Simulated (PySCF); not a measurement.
# C3H4O (propargyl alcohol) at 6 levels

We compute a comparison of 6 runs (B3LYP/def2-SVPD, PBE/def2-SVPD, PBE0/def2-SVPD, r2SCAN/def2-SVPD, wB97X/def2-SVPD, CCSD(T)/def2-SVPD) of C3H4O (propargyl alcohol). Input form: a Python script.

The calculation is run with PySCF 2.14.0.

1 further run of the same task is left out (set aside as unsound or not needed).

**1. The system as given**

The species is C3H4O (8 atoms), meant as a singlet with charge 0. SMILES: `C#CCO`. The shape is that of a PBE0-D4/def2-TZVP optimisation. This is one conformer, not always the lowest.

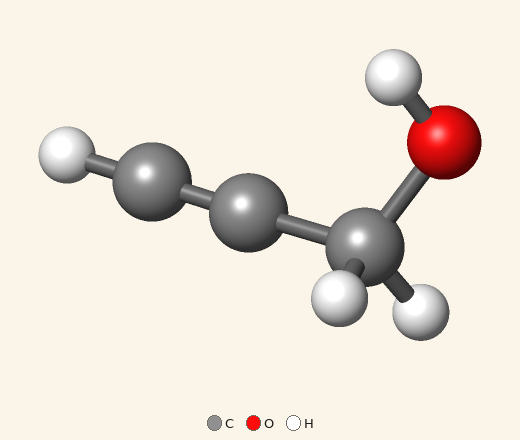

The structure, seen from a chosen angle (carbon grey, oxygen red, hydrogen white).

**2. A single-point energy at B3LYP/def2-SVPD (run 1)**

Contents of job.py:

```python
# C#CCO
from pyscf import gto, dft

mol = gto.Mole()
mol.atom = '''
C     -0.636000     1.383820    -1.088110
C     -0.111980     0.626580    -0.318250
C      0.516910    -0.328850     0.585990
O     -0.281560    -1.461500     0.847500
H     -1.103180     2.063540    -1.761060
H      1.495600    -0.613620     0.175390
H      0.700350     0.146860     1.552640
H     -0.580130    -1.816820     0.005890
'''
mol.max_memory = 1860
mol.verbose = 3
mol.basis = 'def2-svpd'
mol.spin = 0
mol.build()

mf = dft.RKS(mol, xc='b3lyp')
mf.conv_tol = 1e-10
mf.grids.level = 5
mf.kernel()
if not mf.converged:
    mf = mf.newton().run(mf.mo_coeff, mf.mo_occ)

e_final = mf.e_tot
print('E(%s) = %.9f' % ('B3LYP', e_final))
```

The run is started by

```sh
$ OMP_NUM_THREADS=1 python job.py
```

Log:

```text
converged SCF energy = -191.735933075167
E(B3LYP) = -191.735933075
```

Wall time 26 s (1 thread of Arm Neoverse V1, shared host); peak memory 0.61 GiB.

**3. A single-point energy at PBE/def2-SVPD (run 2)**

Contents of start.xyz:

```xyz
8

C     -0.636000     1.383820    -1.088110
C     -0.111980     0.626580    -0.318250
C      0.516910    -0.328850     0.585990
O     -0.281560    -1.461500     0.847500
H     -1.103180     2.063540    -1.761060
H      1.495600    -0.613620     0.175390
H      0.700350     0.146860     1.552640
H     -0.580130    -1.816820     0.005890
```

Contents of job.py:

```python
from pyscf import gto, dft

molecule = gto.Mole()
molecule.atom = 'start.xyz'
molecule.max_memory = 1860
molecule.basis = 'def2-svpd'
molecule.verbose = 4
molecule.build()

mf = dft.RKS(molecule, xc='pbe')
mf.grids.level = 5
mf.conv_tol = 1e-10
mf.kernel()
if not mf.converged:
    mf = mf.newton().run(mf.mo_coeff, mf.mo_occ)

etot = mf.e_tot
print('Final energy', etot)
```

The run is started by

```sh
$ OMP_NUM_THREADS=1 python job.py
```

Log:

```text
PySCF version 2.14.0

[... 81 lines left out ...]
converged SCF energy = -191.498027315516
Final energy -191.4980273155162
```

Wall time 24 s (1 thread of Arm Neoverse V1, shared host); peak memory 0.61 GiB.

Run 3 isn't shown in full; the table further down has it.

**4. A single-point energy at r2SCAN/def2-SVPD (run 4)**

Contents of input.py:

```python
from pyscf import gto, dft

molecule = gto.Mole()
molecule.atom = '''
C       -0.636000       1.383820      -1.088110
C       -0.111980       0.626580      -0.318250
C        0.516910      -0.328850       0.585990
O       -0.281560      -1.461500       0.847500
H       -1.103180       2.063540      -1.761060
H        1.495600      -0.613620       0.175390
H        0.700350       0.146860       1.552640
H       -0.580130      -1.816820       0.005890
'''
molecule.max_memory = 1860
molecule.spin = 0
molecule.basis = 'def2-svpd'
molecule.verbose = 3
molecule.build()

mf = dft.RKS(molecule, xc='r2scan')
mf.conv_tol = 1e-10
mf.grids.level = 5
mf.kernel()
if not mf.converged:
    mf = mf.newton().run(mf.mo_coeff, mf.mo_occ)

e_tot = mf.e_tot
print('E(%s) = %.9f' % ('R2SCAN', e_tot))
```

The run is started by

```sh
$ OMP_NUM_THREADS=1 python input.py
```

Log:

```text
converged SCF energy = -191.614799418095
E(R2SCAN) = -191.614799418
```

Run time: 57 s. Hardware: 1 thread of Arm Neoverse V1, shared host; peak memory 0.67 GiB.

Run 5 isn't shown in full; the table further down has it.

**5. The energy at CCSD(T)/def2-SVPD (run 6)**

Contents of calc.py:

```python
# C#CCO
from pyscf import gto, scf, cc

system = gto.Mole()
system.atom = '''
C     -0.636000     1.383820    -1.088110
C     -0.111980     0.626580    -0.318250
C      0.516910    -0.328850     0.585990
O     -0.281560    -1.461500     0.847500
H     -1.103180     2.063540    -1.761060
H      1.495600    -0.613620     0.175390
H      0.700350     0.146860     1.552640
H     -0.580130    -1.816820     0.005890
'''
system.basis = 'def2-svpd'
system.max_memory = 1860
system.verbose = 3
system.spin = 0
system.build()

mf = scf.RHF(system)
mf.conv_tol = 1e-10
mf.kernel()
if not mf.converged:
    mf = mf.newton().run(mf.mo_coeff, mf.mo_occ)

mycc = cc.CCSD(mf, frozen=4)
mycc.kernel()
e_t = mycc.ccsd_t()
energy = mycc.e_tot + e_t
print('E(%s) = %.9f' % ('CCSD(T)', energy))
```

The run is started by

```sh
$ OMP_NUM_THREADS=1 python calc.py
```

Log:

```text
converged SCF energy = -190.579279916242
E(CCSD) = -191.2085837671368  E_corr = -0.6293038508950233
CCSD(T) correction = -0.0237782814793794
E(CCSD(T)) = -191.232362049
```

Run time: 1.7 min. Hardware: 1 thread of Arm Neoverse V1, shared host; peak memory 1.5 GiB.

**6. Overview of the runs**

```csv
run,level,integration grid,frozen core orbitals,energy (Eh),dipole moment (D) of the reference,HOMO energy (eV),LUMO energy (eV),wall time
1,B3LYP/def2-SVPD,5,–,-191.735933,1.45,-7.74,-0.14,26 s
2,PBE/def2-SVPD,5,–,-191.498027,1.36,-6.57,-0.79,24 s
3,PBE0/def2-SVPD,5,–,-191.507155,1.43,-7.97,0.16,27 s
4,r2SCAN/def2-SVPD,5,–,-191.614799,1.38,-6.86,-0.38,57 s
5,wB97X/def2-SVPD,5,–,-191.678304,1.48,-10.42,2.20,55 s
6,CCSD(T)/def2-SVPD,–,4,-191.232362,1.59,-10.88,2.45,1.7 min
```

**7. Results**

| quantity | value |
| --- | --- |
| run 6: total energy | -191.23236 Eh |
| run 6: dipole moment (Hartree–Fock density) | 1.59 D |
| run 6: HOMO energy (Hartree–Fock orbitals) | -10.88 eV |
| run 6: LUMO energy (Hartree–Fock orbitals) | 2.45 eV |
| run 6: HOMO–LUMO gap (Hartree–Fock orbitals) | 13.33 eV |
| run 6: correlation energy (4 core orbitals frozen) | -653.1 mEh |
| run 6: (T) correction | -23.78 mEh |
| run 6: T1 diagnostic | 0.012 |

Over runs 1, 2, 3, 4, 5 the dipole moment (its size) runs from 1.36 D (PBE/def2-SVPD) to 1.48 D (wB97X/def2-SVPD). Over runs 1, 2, 3, 4, 5 the HOMO–LUMO gap runs from 5.78 eV (PBE/def2-SVPD) to 12.62 eV (wB97X/def2-SVPD). Totals of different functionals can't be ranked against each other. All runs together took 4.8 min, the longest 1.7 min.
